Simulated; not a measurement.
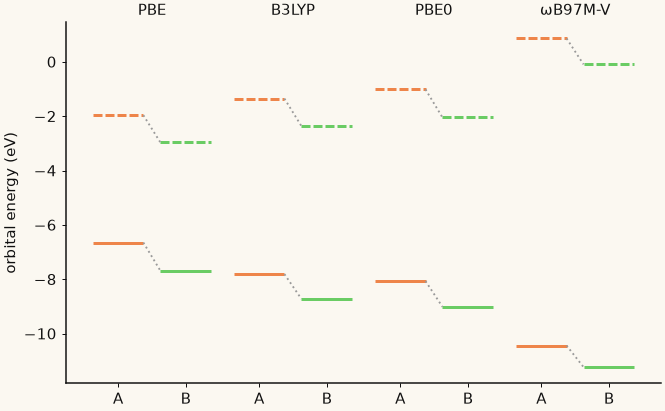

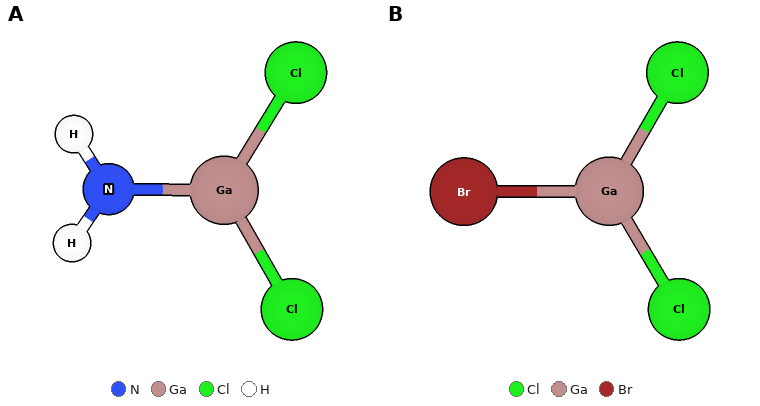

One change: A, GaNH₂Cl₂ (SMILES [NH2][Ga]([Cl])[Cl]), becomes B, GaBrCl₂ (SMILES [Cl][Ga]([Cl])[Br]). NH₂ on Ga is replaced by Br. HOMO (solid) and LUMO (dashed) computed in def2-TZVPP at PBE0-D4/def2-TZVP geometries, both minima by their frequencies, gas phase. Empty levels above zero depend strongly on the basis.

> What does the change do to HOMO and LUMO?

PBE: the HOMO falls by 1.03 eV, the LUMO falls by 1.00 eV, and the separation goes from 4.69 to 4.72 eV. B3LYP: the HOMO falls by 0.91 eV, the LUMO falls by 1.01 eV, and the separation goes from 6.46 to 6.36 eV. PBE0: the HOMO falls by 0.95 eV, the LUMO falls by 1.03 eV, and the separation goes from 7.05 to 6.97 eV. ωB97M-V: the HOMO falls by 0.79 eV, the LUMO falls by 0.95 eV, and the separation goes from 11.30 to 11.14 eV.

> Do the functionals agree on the effect?

They agree on the direction for both levels; the HOMO shift lies between −1.03 and −0.79 eV and the LUMO shift between −1.03 and −0.95 eV, while the separations themselves differ by up to 6.6 eV between functionals.
